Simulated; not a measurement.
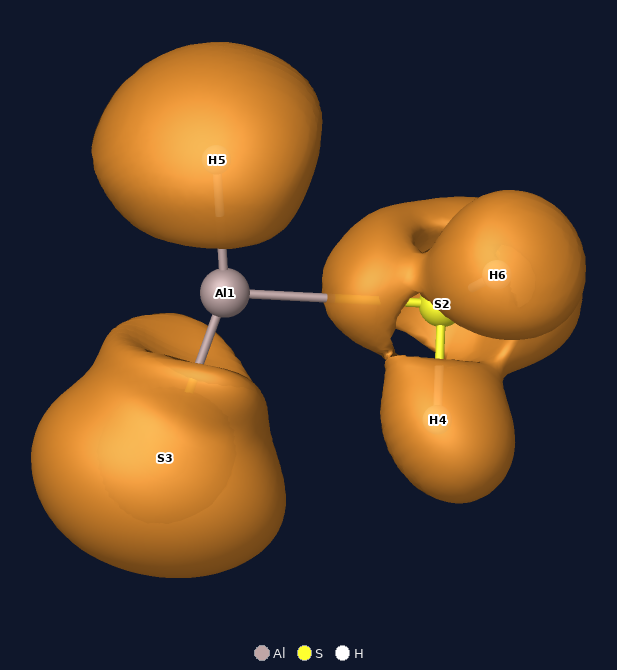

AlH$_{3}$S$_{2}$. Isosurface of the ELF at 0.75 (orange), seen at a tilt. Core shells and regions of very low density are left out.

The product side of a reaction path; geometry: PBE0-D4/def2-TZVP.

Computed with an electronic-structure code, RKS PBE0-D4/def2-TZVPP.

Input file:

```
crystal:
  periodic: [false, false, false]
  atoms:
    - {symbol: Al, position_ang: [-1.173496, -0.113708, -0.363464]}
    - {symbol: S, position_ang: [1.177798, 0.736318, 0.100390]}
    - {symbol: S, position_ang: [-0.865323, -1.736984, -1.534692]}
    - {symbol: H, position_ang: [1.613174, -0.523443, -0.081714]}
    - {symbol: H, position_ang: [-2.017590, 0.951598, 0.436554]}
    - {symbol: H, position_ang: [1.265437, 0.686320, 1.443028]}
basis:
  gaussian: {orbitals: def2-TZVPP}
hamiltonian: {xc: pbe0, dispersion: d4}
output: {orbitals: {seedname: orbitals}}
```

Run with:

```sh
dft run in.yaml --threads 2 --pin off --events-out ev --progress --plain --max-ram 4352MiB
```

Describe the localisation domains.

The surface consists of one region around a hydrogen nucleus, one region on S in which the atom's valence shell and bonds are merged and one joined region spread over several atoms (H, S), in which their bonds and any lone pairs are merged.

Values along some short contacts:
Al–S (2.03 Å): the ELF peaks at about 0.80 in the valence shell of S, 0.9 Å from its nucleus, and is about 0.80 at the midpoint. S–H (1.35 Å): the ELF climbs to about 1 towards the hydrogen, as it does in any bond to H.

The PBE0-D4/def2-TZVPP run behind this (6 atoms in its input) needed 1.9 s (wall time) on 2 threads of Arm Neoverse V2. The host was shared with other jobs. The program was a development build.
